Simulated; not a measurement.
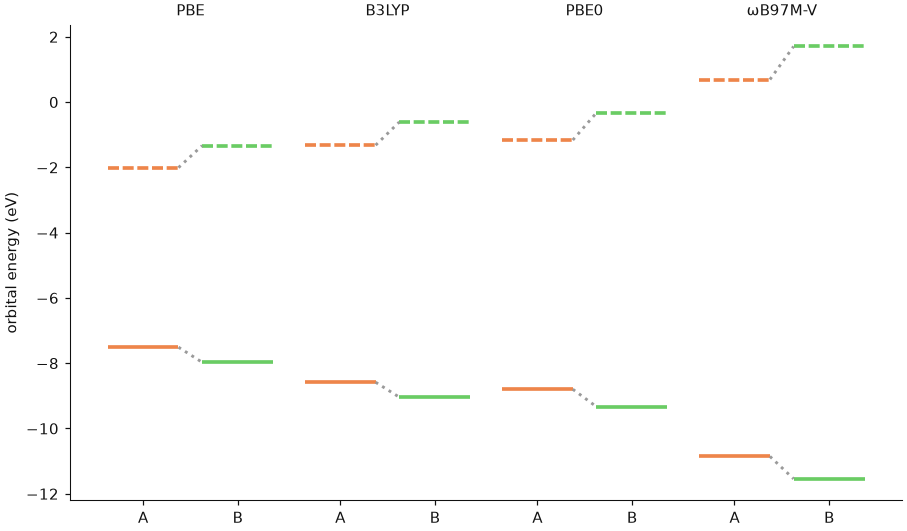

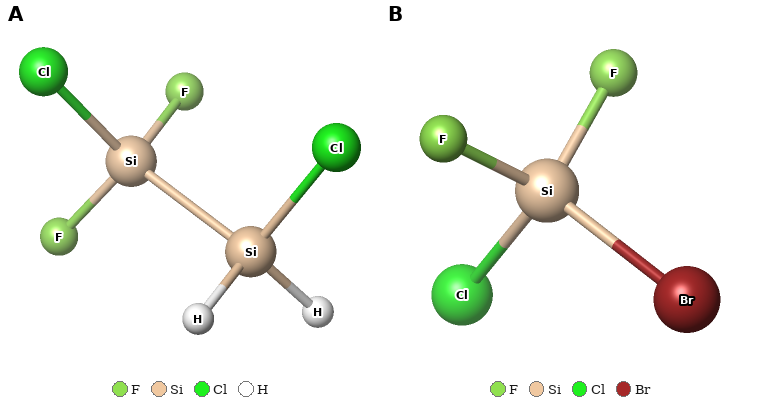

One change: A, Si₂H₂Cl₂F₂ (SMILES F[Si](F)(Cl)[SiH2]Cl), becomes B, SiBrClF₂ (SMILES F[Si](F)(Cl)Br). SiH₂Cl (bound through Si) on Si is replaced by Br. HOMO (solid) and LUMO (dashed) computed in def2-TZVPP at PBE0-D4/def2-TZVP geometries, both minima by their frequencies, gas phase. Empty levels above zero depend strongly on the basis.

> What does the change do to HOMO and LUMO?

PBE: the HOMO falls by 0.46 eV, the LUMO rises by 0.67 eV, and the separation goes from 5.50 to 6.64 eV. B3LYP: the HOMO falls by 0.46 eV, the LUMO rises by 0.71 eV, and the separation goes from 7.26 to 8.43 eV. PBE0: the HOMO falls by 0.54 eV, the LUMO rises by 0.83 eV, and the separation goes from 7.63 to 9.00 eV. ωB97M-V: the HOMO falls by 0.69 eV, the LUMO rises by 1.01 eV, and the separation goes from 11.55 to 13.25 eV.

> Do the functionals agree on the effect?

They agree on the direction for both levels; the HOMO shift lies between −0.69 and −0.46 eV and the LUMO shift between 0.67 and 1.01 eV, while the separations themselves differ by up to 6.6 eV between functionals.

Note: one conformer of each flexible molecule.
